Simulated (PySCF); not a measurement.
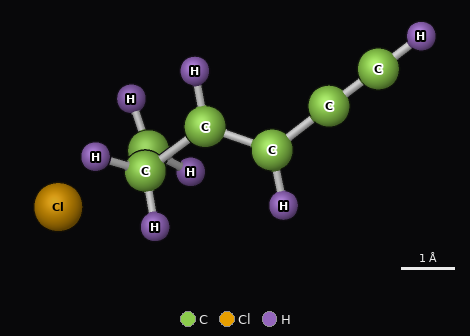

Figure 1. The structure as given in the input (ball-and-stick view, seen at a tilt). Sticks are drawn by distance; a stretched bond gets none, so the picture shows separate pieces.

# C6H7Cl (charge −1): EPR calculation

C6H7Cl, charge −1, multiplicity 2, computed with UKS B3LYP, pcH-1 on C Cl H, non-relativistic, mean-field spin-orbit, GIAO (PySCF 2.14.0).

It belongs to a series of runs on one base structure; here: electron added.

## Input file
```
{"job": {"kind": "epr", "basis": "pcH-1"}, "charge": -1, "multiplicity": 2}
C     -3.381302    -1.258175    -0.210598
C     -2.335148    -0.684111    -0.406308
C     -1.159263     0.021614    -0.647201
C     -0.316287     0.445341     0.338968
C      1.021441     1.049287     0.100244
C      1.790007    -0.203215     0.300226
Cl     4.109003     0.212340     0.077539
H     -4.272555    -1.782959    -0.033845
H     -0.918417     0.221587    -1.685510
H     -0.579397     0.242133     1.369680
H      1.131456     1.442812    -0.910277
H      1.285239     1.819475     0.827282
H      1.747921    -0.942648    -0.480500
H      1.876623    -0.583954     1.303286
```

The first line tells a small driver script what to run in PySCF; the rest is the geometry in Å.

Hardware: 1 CPU thread, shared host.

Launched with:
```bash
OMP_NUM_THREADS=1 python <driver script> task.json out
```

## Output
```
UKS, coarse grid
  cycle   1  E = -692.88966442  |g| = 4.13e-01
  cycle   2  E = -692.87952479  |g| = 4.63e-01
  cycle   3  E = -692.98973670  |g| = 1.01e-01
  cycle   4  E = -692.99280871  |g| = 6.07e-02
  cycle   5  E = -692.99487272  |g| = 1.73e-02
  cycle   6  E = -692.99501472  |g| = 6.53e-03
  cycle   7  E = -692.99503719  |g| = 3.64e-03
  cycle   8  E = -692.99504614  |g| = 1.30e-03
  cycle   9  E = -692.99504753  |g| = 8.90e-04
UKS, final grid
  cycle   1  E = -692.99506582  |g| = 1.72e-03
  cycle   2  E = -692.99506027  |g| = 3.61e-03
  cycle   3  E = -692.99506755  |g| = 3.54e-04
  cycle   4  E = -692.99506763  |g| = 1.30e-04
  cycle   5  E = -692.99506767  |g| = 1.14e-04
  cycle   6  E = -692.99506768  |g| = 3.28e-05
  cycle   7  E = -692.99506768  |g| = 1.08e-05
E = -692.99506768 Eh   <S^2> = 0.7592 (exact 0.7500)
g shifts (ppm)      1          2          3
  rmc          -191       -191       -191
  gc              1         22         24
  oz_so         182       2505       3965
  total          -8       2336       3797
hyperfine (MHz)  atom isotope    a_iso     a_fc   dipolar eigenvalues
    0   13C      14.55      14.58    -14.58    -11.69     26.27
    1   13C     -20.35     -20.35     -4.02     -1.97      5.99
    2   13C      17.21      17.25    -20.99    -20.41     41.40
    3   13C      32.13      32.16    -11.14     -6.66     17.81
    4   13C     -18.54     -18.54     -0.93      0.08      0.85
    5   13C     202.97     203.17    -39.35    -37.33     76.68
    6  35Cl      81.38      80.43    -31.74    -31.69     63.43
    7    1H     -14.93     -14.93     -7.48      0.33      7.15
    8    1H     -17.23     -17.23     -9.10     -0.44      9.54
    9    1H      -5.64      -5.64     -4.43      0.35      4.08
   10    1H      14.54      14.53     -3.28     -0.20      3.48
   11    1H      31.47      31.47     -3.12     -0.68      3.80
   12    1H     -30.01     -30.01    -18.50     -1.39     19.89
   13    1H     -29.83     -29.83    -19.30     -2.61     21.91
```

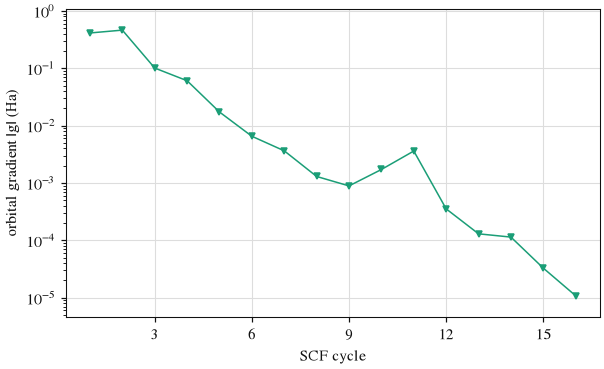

Figure 2. Convergence of the self-consistent field: orbital gradient |g| against the SCF cycle. All cycles printed in the log are drawn one after another.

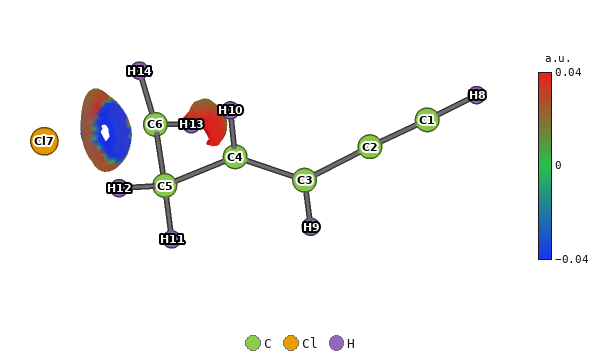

Figure 3. Non-covalent interaction (NCI) plot: the surface where the reduced density gradient is 0.6, for densities under 0.05 a.u., coloured by sign(λ₂)ρ; seen at an oblique angle.

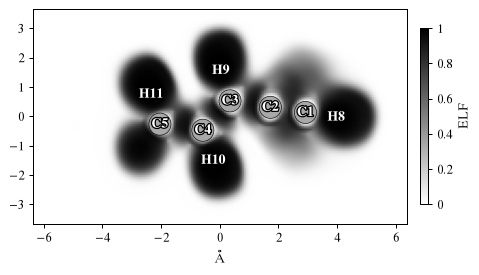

Figure 4. ELF on the plane of atoms C2, C3 and H9. Grey discs, where drawn, cover atomic cores. Atoms in the plane: C and H. C–C (1.21 Å): the ELF peaks at about 0.85 between the atoms (a multiple bond by its length, whose ELF region spreads away from the axis).

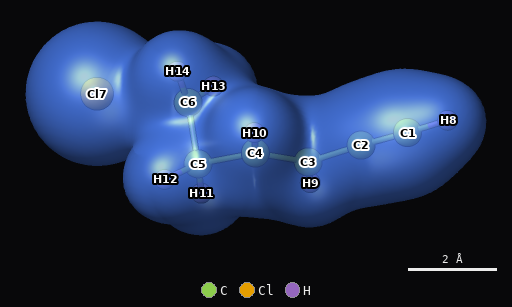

Figure 5. Isosurface of the total electron density at 0.05 e/Å³ (blue), seen at a tilt. At this value the surface is in one piece. On the grid the lowest density along these lines, outside the cores, is 0.35 e/Å³ (C···Cl, 2.37 Å), 2.7 e/Å³ (C–C, 1.21 Å), 0.35 e/Å³ (C–Cl, 2.37 Å) and 2 e/Å³ (C–H, 1.05 Å).

## Key numbers

```json
{"quantity": "outcome", "value": "converged"}
{"quantity": "total energy", "value": "−692.995068 hartree"}
{"quantity": "⟨S²⟩", "value": "0.759"}
{"quantity": "isotropic g", "value": "2.0044"}
{"quantity": "wall time", "value": "1.7 min"}
{"quantity": "peak memory", "value": "1 GiB"}
```

Hardware used: one thread of Arm Neoverse N1. The machine was shared with other jobs.
